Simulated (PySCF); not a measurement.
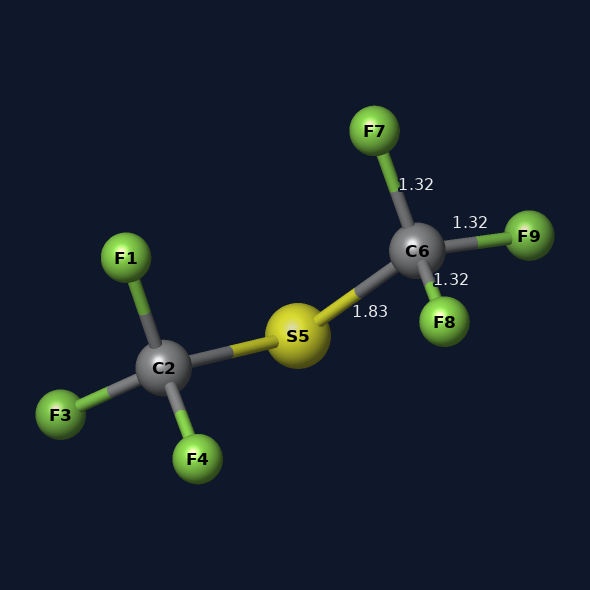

Bond lengths are marked in Å; every bond is drawn as one stick. The computed structure is the end point of a PBE0-D3(BJ)/def2-SVP optimisation. No frequency run is at hand to confirm it as a minimum.

**Which of the marked bonds are single, double, triple or aromatic?**

S5–C6 single; C6–F7 single; C6–F8 single; C6–F9 single.

**Write the SMILES.**

FC(F)(F)SC(F)(F)F

Cost: the PBE0-D3(BJ)/def2-SVP geometry optimisation behind this (9 atoms in its input) took 1.7 min of wall time on one thread (processor not recorded).
